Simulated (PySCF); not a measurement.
**Excited-state calculation, with input and output: C$_{4}$H$_{5}$NO**

- system: C$_{4}$H$_{5}$NO (5-methylisoxazole), SMILES Cc1ccno1
- method: TDA PBE0/def2-SVPD, vertical, gas phase, core orbitals frozen in the response (PySCF 2.14.0)

The geometry comes from this level: GFN2-xTB, MD frame at 8850 fs, 600 K.

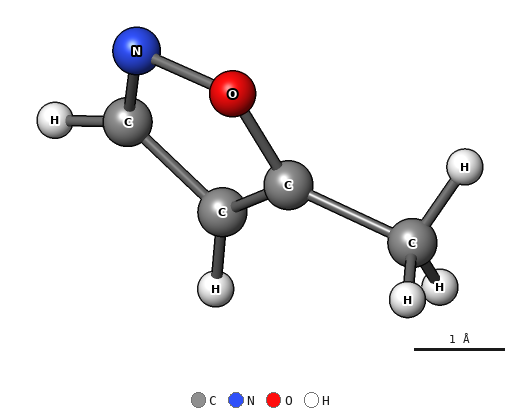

**Figure 1.** The structure (ball-and-stick view, seen at a tilt). Bond lengths as drawn: C–C 1.37 to 1.58 Å, C–H 1.03 to 1.12 Å, C–N 1.31 Å, C–O 1.35 Å and N–O 1.40 Å.

The input
```
{"job": {"kind": "uv", "xc": "PBE0", "basis": "def2-SVPD", "nstates": 4, "ntriplets": 0, "tda": true}, "charge": 0, "multiplicity": 1}
C     -2.614916    -1.006040    -4.329574
C     -3.647741    -0.532215    -3.237888
C     -4.988267    -0.815896    -3.236133
C     -5.579917     0.027521    -2.195179
N     -4.630625     0.711278    -1.610690
O     -3.425868     0.314628    -2.212412
H     -1.960554    -1.725331    -3.986746
H     -3.202730    -1.352763    -5.117724
H     -2.065123    -0.113372    -4.532769
H     -5.649135    -1.593745    -3.689645
H     -6.555492    -0.001459    -1.838822
```

The first line tells a small driver script what to run in PySCF; the rest is the geometry in Å.

Run on 1 CPU thread, shared host.

Command:
```bash
OMP_NUM_THREADS=1 python <driver script> task.json out
```

Log
```
coarse grid: 9592 points
cycle   1  E = -284.7278438400  dE =  8.840e-01  |g| = 4.085e-01  |ddm| = 4.915e+00
cycle   2  E = -284.7138558421  dE =  1.399e-02  |g| = 5.070e-01  |ddm| = 1.193e+00
cycle   3  E = -284.7633016451  dE = -4.945e-02  |g| = 1.042e-01  |ddm| = 5.677e-01
cycle   4  E = -284.7649976969  dE = -1.696e-03  |g| = 4.287e-02  |ddm| = 1.355e-01
cycle   5  E = -284.7653747703  dE = -3.771e-04  |g| = 1.406e-02  |ddm| = 7.258e-02
cycle   6  E = -284.7654228993  dE = -4.813e-05  |g| = 3.772e-03  |ddm| = 2.744e-02
cycle   7  E = -284.7654263490  dE = -3.450e-06  |g| = 7.091e-04  |ddm| = 6.067e-03
final grid: 93896 points
cycle   8  E = -284.8095343114  dE = -1.737e-05  |g| = 9.904e-03  |ddm| = 7.012e-02
cycle   9  E = -284.8094977696  dE =  3.654e-05  |g| = 1.717e-02  |ddm| = 2.529e-02
cycle  10  E = -284.8095529588  dE = -5.519e-05  |g| = 2.132e-03  |ddm| = 1.562e-02
cycle  11  E = -284.8095540413  dE = -1.083e-06  |g| = 3.781e-04  |ddm| = 3.520e-03
cycle  12  E = -284.8095540754  dE = -3.407e-08  |g| = 1.058e-04  |ddm| = 6.668e-04
cycle  13  E = -284.8095540780  dE = -2.643e-09  |g| = 2.586e-05  |ddm| = 1.906e-04
cycle  14  E = -284.8095540782  dE = -1.241e-10  |g| = 1.540e-05  |ddm| = 6.351e-05
```

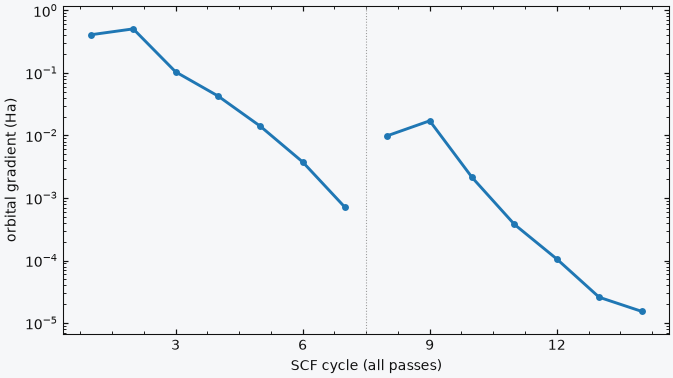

**Figure 2.** Convergence of the self-consistent field: orbital gradient against the SCF cycle. The dotted line marks the change from a coarse to the final integration grid. The first 7 cycles use a coarse grid, the final grid takes over at cycle 8, and the field converges after 14 cycles in all.

```
converged SCF energy = -284.8095540782

Static polarisability (au): isotropic 55.218, principal 38.123 56.070 71.462

Singlet excitations
state   eV       nm        f      main configurations
  1   6.3758    194.5   0.14564   H->L 0.72, H-2->L 0.16
  2   6.3924    194.0   0.02391   H-1->L 0.50, H-2->L 0.39
  3   6.8749    180.3   0.00749   H->L+1 0.93
  4   7.2424    171.2   0.04638   H->L+2 0.44, H-1->L 0.21, H-2->L 0.18
```

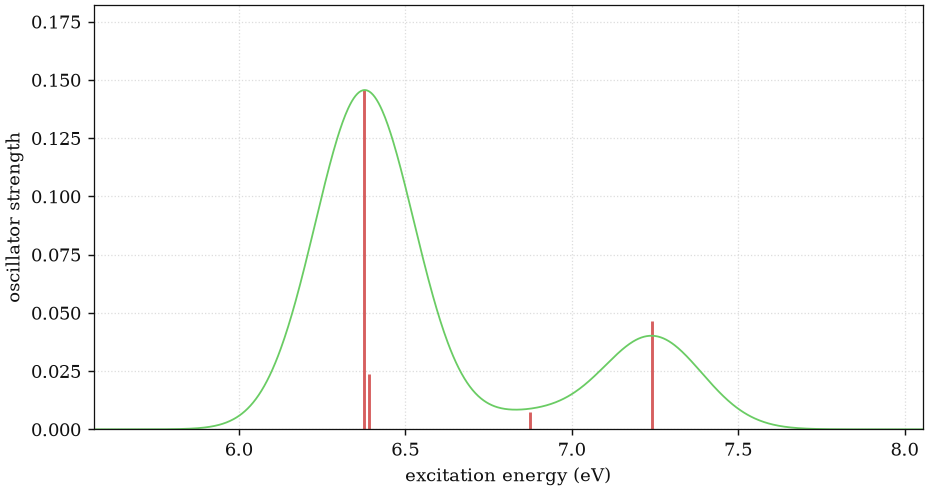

**Figure 3.** Computed excitations as sticks (degenerate states added up, dark ones marked on the axis), with a Gaussian envelope of 0.35 eV full width at half maximum, scaled to the tallest. Of the 4 states the lowest lies at 6.38 eV (f = 0.146); the strongest line is at 6.38 eV, or 194 nm (f = 0.146).

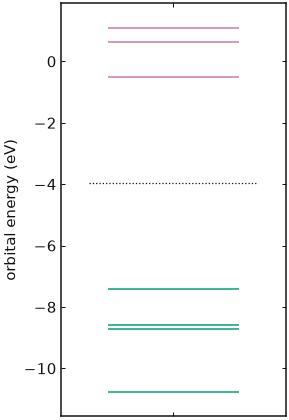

**Figure 4.** Orbital energies near the frontier; the dotted line parts filled from empty levels, and levels within 0.02 eV of each other stand side by side. Highest filled −7.43 eV, lowest empty −0.51 eV, 6.92 eV apart.

Summary

```json
{"quantity": "outcome", "value": "converged"}
{"quantity": "total energy", "value": "−284.809554 hartree"}
{"quantity": "HOMO", "value": "−7.43 eV"}
{"quantity": "LUMO", "value": "−0.51 eV"}
{"quantity": "dipole moment", "value": "3.35 D"}
{"quantity": "mean polarisability", "value": "55.22 a.u."}
{"quantity": "lowest excitation", "value": "6.38 eV"}
{"quantity": "wall time", "value": "8.9 s"}
{"quantity": "peak memory", "value": "0.72 GiB"}
```

Hardware: one thread of Arm Neoverse V2. The machine was shared with other jobs.
